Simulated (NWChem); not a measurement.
## Run report: AlB2SiH5O, single-point calculation (part 1 of 3)

System: AlB2SiH5O.
Method: CCSD/pcseg-1, RHF (NWChem 7.3.0).

The geometry comes from this level: PBE0-D4/def2-TZVP.

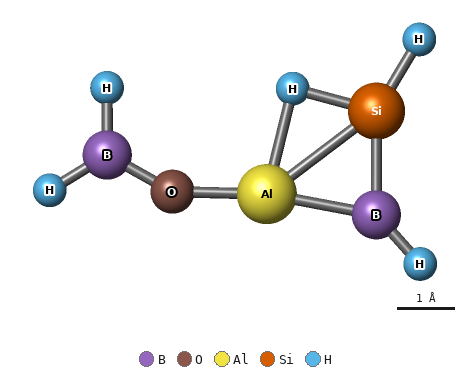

**Figure 1.** The structure as given in the input (ball-and-stick view, seen on its broad side). Sticks mark near contacts.

Input
```
start calc
title "AlB2H5OSi"
memory 2200 mb
charge 0

geometry noautosym nocenter noautoz
  B    -1.240700    1.788800    1.598700
  O    -1.277400    0.902800    0.590100
  Al   -0.549400   -0.220300   -0.435900
  B     0.022000   -1.573600   -1.780500
  Si    1.616100   -1.276700   -0.877900
  H    -2.252300    2.359600    1.905500
  H    -0.205000    1.997900    2.177400
  H    -0.378000   -2.236000   -2.676800
  H     3.065300   -1.574900   -0.707200
  H     1.282500   -0.219000    0.209500
end

basis spherical bse
  * library pcseg-1
end

scf
  nopen 0
  rhf
  thresh 1e-08
  maxiter 80
end

ccsd
  freeze core 13
  maxiter 60
end

task ccsd energy
```

Run as:
```bash
nwchem calc.nw > calc.out
```

The program's output
```
Northwest Computational Chemistry Package (NWChem) 7.3.0
             --------------------------------------------------------

           Job information
           ---------------

    nwchem branch   = 7.3.0
    use scalapack   = T
    input           = calc.nw
    prefix          = calc.
    data base       = ./calc.db
    status          = startup
    nproc           =        1

           Memory information
           ------------------

    heap     =     72089598 doubles =      550.0 Mbytes
    stack    =     72089595 doubles =      550.0 Mbytes
    global   =    144179200 doubles =     1100.0 Mbytes (distinct from heap & stack)
    total    =    288358393 doubles =     2200.0 Mbytes
    verify   = yes
    hardfail = no

           Directory information
           ---------------------

  0 permanent = .
  0 scratch   = .

                                NWChem Input Module
                                -------------------

                                     AlB2H5OSi
                                     ---------

 Scaling coordinates for geometry "geometry" by  1.889725989
 (inverse scale =  0.529177249)

                             Geometry "geometry" -> ""
                             -------------------------

 Output coordinates in angstroms (scale by  1.889725989 to convert to a.u.)

  No.       Tag          Charge          X              Y              Z
 ---- ---------------- ---------- -------------- -------------- --------------
    1 B                    5.0000    -1.24070000     1.78880000     1.59870000
    2 O                    8.0000    -1.27740000     0.90280000     0.59010000
    3 Al                  13.0000    -0.54940000    -0.22030000    -0.43590000
    4 B                    5.0000     0.02200000    -1.57360000    -1.78050000
    5 Si                  14.0000     1.61610000    -1.27670000    -0.87790000
    6 H                    1.0000    -2.25230000     2.35960000     1.90550000
    7 H                    1.0000    -0.20500000     1.99790000     2.17740000
    8 H                    1.0000    -0.37800000    -2.23600000    -2.67680000
    9 H                    1.0000     3.06530000    -1.57490000    -0.70720000
   10 H                    1.0000     1.28250000    -0.21900000     0.20950000

      Atomic Mass
      -----------

      B                 11.009310
      O                 15.994910
      Al                26.981540
      Si                27.976930
      H                  1.007825

 Effective nuclear repulsion energy (a.u.)     213.7924242170

            Nuclear Dipole moment (a.u.)
            ----------------------------
        X                 Y               Z
 ---------------- ---------------- ----------------
     1.2906828502   -22.8877942559   -25.0144918834

            XYZ format geometry
            -------------------
    10
 geometry
 B                    -1.24070000     1.78880000     1.59870000
 O                    -1.27740000     0.90280000     0.59010000
 Al                   -0.54940000    -0.22030000    -0.43590000
 B                     0.02200000    -1.57360000    -1.78050000
 Si                    1.61610000    -1.27670000    -0.87790000
 H                    -2.25230000     2.35960000     1.90550000
 H                    -0.20500000     1.99790000     2.17740000
 H                    -0.37800000    -2.23600000    -2.67680000
 H                     3.06530000    -1.57490000    -0.70720000
 H                     1.28250000    -0.21900000     0.20950000

 ==============================================================================
                                internuclear distances
 ------------------------------------------------------------------------------
       center one      |      center two      | atomic units |  angstroms
 ------------------------------------------------------------------------------
    2 O                |   1 B                |     2.53788  |     1.34299
    3 Al               |   2 O                |     3.18687  |     1.68642
    4 B                |   3 Al               |     3.76329  |     1.99145
    5 Si               |   3 Al               |     4.62915  |     2.44964
    5 Si               |   4 B                |     3.50695  |     1.85580
    6 H                |   1 B                |     2.27025  |     1.20136
    7 H                |   1 B                |     2.27654  |     1.20470
    8 H                |   4 B                |     2.23765  |     1.18411
    9 H                |   5 Si               |     2.81451  |     1.48938
   10 H                |   5 Si               |     2.93514  |     1.55321
 ------------------------------------------------------------------------------
                         number of included internuclear distances:         10
 ==============================================================================

 ==============================================================================
                                 internuclear angles
 ------------------------------------------------------------------------------
        center 1       |       center 2       |       center 3       |  degrees
 ------------------------------------------------------------------------------
    2 O                |   1 B                |   6 H                |   118.83
    2 O                |   1 B                |   7 H                |   119.92
    6 H                |   1 B                |   7 H                |   121.25
    1 B                |   2 O                |   3 Al               |   152.19
    2 O                |   3 Al               |   4 B                |   170.82
    2 O                |   3 Al               |   5 Si               |   141.13
    3 Al               |   4 B                |   5 Si               |    79.01
    3 Al               |   4 B                |   5 Si               |    79.01
    3 Al               |   4 B                |   8 H                |   142.59
    5 Si               |   4 B                |   8 H                |   138.40
    5 Si               |   4 B                |   3 Al               |    79.01
    3 Al               |   5 Si               |   9 H                |   157.79
    3 Al               |   5 Si               |  10 H                |    52.42
    4 B                |   5 Si               |   9 H                |   149.26
    4 B                |   5 Si               |  10 H                |   105.36
    9 H                |   5 Si               |  10 H                |   105.37
 ------------------------------------------------------------------------------
                            number of included internuclear angles:         16
 ==============================================================================

 Summary of "ao basis" -> "" (spherical)
 ------------------------------------------------------------------------------
       Tag                 Description            Shells   Functions and Types
 ---------------- ------------------------------  ------  ---------------------
 *                          pcseg-1                   on all atoms

                      Basis "ao basis" -> "ao basis" (spherical)
                      -----
  [basis functions not shown]

 Summary of "ao basis" -> "ao basis" (spherical)
 ------------------------------------------------------------------------------
       Tag                 Description            Shells   Functions and Types
 ---------------- ------------------------------  ------  ---------------------
 B                          pcseg-1                  6       14   3s2p1d
 O                          pcseg-1                  6       14   3s2p1d
 Al                         pcseg-1                  8       18   4s3p1d
 Si                         pcseg-1                  8       18   4s3p1d
 H                          pcseg-1                  3        5   2s1p

                                 NWChem SCF Module
                                 -----------------

                                     AlB2H5OSi

  ao basis        = "ao basis"
  functions       =   103
  atoms           =    10
  closed shells   =    25
  open shells     =     0
  charge          =   0.00
  wavefunction    = RHF
  input vectors   = atomic
  output vectors  = ./calc.movecs
  use symmetry    = F
  symmetry adapt  = F

 Summary of "ao basis" -> "ao basis" (spherical)
 ------------------------------------------------------------------------------
       Tag                 Description            Shells   Functions and Types
 ---------------- ------------------------------  ------  ---------------------
 B                          pcseg-1                  6       14   3s2p1d
 O                          pcseg-1                  6       14   3s2p1d
 Al                         pcseg-1                  8       18   4s3p1d
 Si                         pcseg-1                  8       18   4s3p1d
 H                          pcseg-1                  3        5   2s1p

 Forming initial guess at       0.0s

      Superposition of Atomic Density Guess
      -------------------------------------

 Sum of atomic energies:        -656.92950167

      Non-variational initial energy
      ------------------------------

 Total energy =    -658.883849
 1-e energy   =   -1332.114298
 2-e energy   =     459.438025
 HOMO         =      -0.234939
 LUMO         =      -0.044561

 Starting SCF solution at       0.4s

 ----------------------------------------------
         Quadratically convergent ROHF

 Convergence threshold     :          1.000E-08
 Maximum no. of iterations :           80
 Final Fock-matrix accuracy:          1.000E-10
 ----------------------------------------------

              iter       energy          gnorm     gmax       time
             ----- ------------------- --------- --------- --------
                 1     -657.8067773369  1.13D+00  3.52D-01      1.2
                 2     -657.8886825983  3.86D-01  7.54D-02      2.7
                 3     -657.9061826287  2.68D-02  1.03D-02      4.8
                 4     -657.9064247318  6.48D-04  1.38D-04      8.1
                 5     -657.9064248252  1.61D-07  5.23D-08     14.2
                 6     -657.9064248252  8.20D-10  3.36D-10     18.1

       Final RHF  results
       ------------------

         Total SCF energy =   -657.906424825202
      One-electron energy =  -1335.465386389838
      Two-electron energy =    463.766537347620
 Nuclear repulsion energy =    213.792424217015

        Time for solution =     17.7s

             Final eigenvalues
             -----------------

              1
    1  -68.7540
    2  -58.4873
    3  -20.5541
    4   -7.6362
    5   -7.5853
    6   -6.1282
    7   -4.9259
    8   -4.2428
    9   -4.2423
   10   -4.2412
   11   -3.2486
   12   -3.2472
   13   -3.2458
   14   -1.3581
   15   -0.7934
   16   -0.7595
   17   -0.6255
   18   -0.6158
   19   -0.5957
   20   -0.5633
   21   -0.5501
   22   -0.4739
   23   -0.4427
   24   -0.3590
   25   -0.2904
   26    0.0523
   27    0.0603
   28    0.0948
   29    0.1013
   30    0.1065
   31    0.1249
   32    0.1397
   33    0.1516
   34    0.1757
   35    0.2329

                       ROHF Final Molecular Orbital Analysis
                       -------------------------------------

 Vector   14  Occ=2.000000D+00  E=-1.358062D+00
              MO Center= -1.2D+00,  9.5D-01,  6.5D-01, r^2= 5.3D-01
   Bfn.  Coefficient  Atom+Function         Bfn.  Coefficient  Atom+Function
  ----- ------------  ---------------      ----- ------------  ---------------
    16      0.471766   2 O  s                17      0.473563   2 O  s
    15     -0.236080   2 O  s

 Vector   15  Occ=2.000000D+00  E=-7.933541D-01
              MO Center=  4.1D-01, -5.7D-01, -4.9D-01, r^2= 3.8D+00
   Bfn.  Coefficient  Atom+Function         Bfn.  Coefficient  Atom+Function
  ----- ------------  ---------------      ----- ------------  ---------------
    63      0.382151   5 Si s                62     -0.269037   5 Si s
    31      0.253223   3 Al s                48      0.181521   4 B  s
    30     -0.180243   3 Al s                99      0.175256  10 H  s
    20     -0.160510   2 O  pz               19     -0.158529   2 O  py

 Vector   16  Occ=2.000000D+00  E=-7.595030D-01
              MO Center= -7.0D-01,  5.9D-01,  4.3D-01, r^2= 4.0D+00
   Bfn.  Coefficient  Atom+Function         Bfn.  Coefficient  Atom+Function
  ----- ------------  ---------------      ----- ------------  ---------------
    20      0.310078   2 O  pz               19      0.288828   2 O  py
     2      0.257098   1 B  s                63      0.242798   5 Si s
    62     -0.165978   5 Si s                23      0.163005   2 O  pz
    22      0.152929   2 O  py

 Vector   17  Occ=2.000000D+00  E=-6.254951D-01
              MO Center= -4.3D-01,  2.3D-01,  1.1D-01, r^2= 5.9D+00
   Bfn.  Coefficient  Atom+Function         Bfn.  Coefficient  Atom+Function
  ----- ------------  ---------------      ----- ------------  ---------------
    18      0.350300   2 O  px               21      0.253302   2 O  px
    48     -0.199028   4 B  s                84      0.191344   7 H  s
     4      0.171497   1 B  px               89     -0.168839   8 H  s

 Vector   18  Occ=2.000000D+00  E=-6.157896D-01
              MO Center=  3.1D-01, -3.2D-01, -2.6D-01, r^2= 7.9D+00
   Bfn.  Coefficient  Atom+Function         Bfn.  Coefficient  Atom+Function
  ----- ------------  ---------------      ----- ------------  ---------------
    18      0.207873   2 O  px               48      0.207779   4 B  s
    63     -0.201737   5 Si s                84      0.189405   7 H  s
    94     -0.190013   9 H  s                89      0.188606   8 H  s
    68     -0.171363   5 Si px               21      0.154565   2 O  px

 Vector   19  Occ=2.000000D+00  E=-5.956825D-01
              MO Center= -1.5D+00,  1.6D+00,  1.3D+00, r^2= 2.9D+00
   Bfn.  Coefficient  Atom+Function         Bfn.  Coefficient  Atom+Function
  ----- ------------  ---------------      ----- ------------  ---------------
    79      0.300414   6 H  s                18     -0.245599   2 O  px
    20     -0.230525   2 O  pz                5      0.214323   1 B  py
     6      0.197273   1 B  pz               21     -0.187279   2 O  px
     2      0.167699   1 B  s

 Vector   20  Occ=2.000000D+00  E=-5.633002D-01
              MO Center= -1.2D+00,  9.3D-01,  6.3D-01, r^2= 8.9D-01
   Bfn.  Coefficient  Atom+Function         Bfn.  Coefficient  Atom+Function
  ----- ------------  ---------------      ----- ------------  ---------------
    19      0.422779   2 O  py               20     -0.375876   2 O  pz
    22      0.342233   2 O  py               23     -0.304112   2 O  pz

 Vector   21  Occ=2.000000D+00  E=-5.500816D-01
              MO Center=  1.6D+00, -1.2D+00, -7.6D-01, r^2= 4.1D+00
   Bfn.  Coefficient  Atom+Function         Bfn.  Coefficient  Atom+Function
  ----- ------------  ---------------      ----- ------------  ---------------
    94      0.322411   9 H  s                68      0.302661   5 Si px
    99     -0.210485  10 H  s                95      0.174514   9 H  s
    69     -0.163878   5 Si py               31     -0.157867   3 Al s
    63      0.157226   5 Si s                89      0.152542   8 H  s

 Vector   22  Occ=2.000000D+00  E=-4.738506D-01
              MO Center=  3.8D-01, -1.2D+00, -1.3D+00, r^2= 4.0D+00
   Bfn.  Coefficient  Atom+Function         Bfn.  Coefficient  Atom+Function
  ----- ------------  ---------------      ----- ------------  ---------------
    89      0.303408   8 H  s                99      0.284052  10 H  s
    52     -0.260811   4 B  pz              100      0.258409  10 H  s
    70      0.215584   5 Si pz               50     -0.178398   4 B  px
    51     -0.173354   4 B  py

 Vector   23  Occ=2.000000D+00  E=-4.427180D-01
              MO Center= -1.1D+00,  1.6D+00,  1.4D+00, r^2= 2.9D+00
   Bfn.  Coefficient  Atom+Function         Bfn.  Coefficient  Atom+Function
  ----- ------------  ---------------      ----- ------------  ---------------
    18      0.353931   2 O  px               21      0.316782   2 O  px
     4     -0.311049   1 B  px               84     -0.304921   7 H  s
    79      0.301540   6 H  s                85     -0.210465   7 H  s
    80      0.189223   6 H  s

 Vector   24  Occ=2.000000D+00  E=-3.590038D-01
              MO Center=  1.7D-01, -1.2D+00, -1.3D+00, r^2= 3.1D+00
   Bfn.  Coefficient  Atom+Function         Bfn.  Coefficient  Atom+Function
  ----- ------------  ---------------      ----- ------------  ---------------
    31      0.363583   3 Al s                50     -0.307030   4 B  px
    68      0.247304   5 Si px               64     -0.242599   5 Si s
    38     -0.227750   3 Al pz               32      0.222970   3 Al s
    30     -0.217620   3 Al s                63     -0.204389   5 Si s
    37     -0.197587   3 Al py               94      0.172926   9 H  s
```

The NWChem run behind this (10 atoms in its input) took 2.3 min of wall time on one thread of AMD EPYC 9R45 (Zen 5). The host was shared with other jobs.
